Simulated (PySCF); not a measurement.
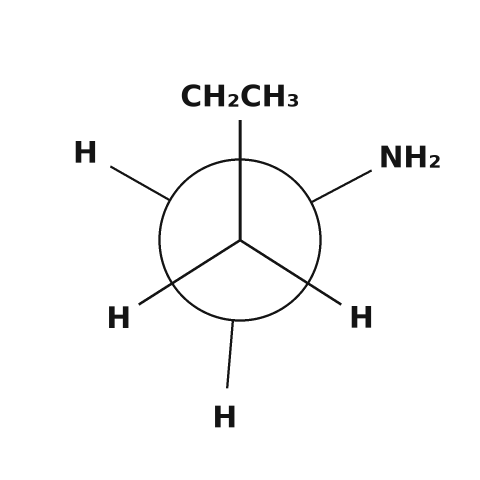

A Newman projection along the C–C bond, carbon in front; angles are drawn as computed, but eclipsed bonds slightly apart. The computed structure is the end point of a PBE0-D3(BJ)/def2-SVP optimisation. No frequency run is at hand to confirm it as a minimum.

Which molecule is it?

C4H11N, CCCCN

What is the torsion angle from the front CH2CH3 to the back NH2? The sign is positive where the front bond must turn clockwise to cover the back bond.

62°, synclinal (gauche). The conformation about this bond is staggered.

The PBE0-D3(BJ)/def2-SVP geometry optimisation behind this (16 atoms in its input) took 63 s of wall time on one thread (processor not recorded).
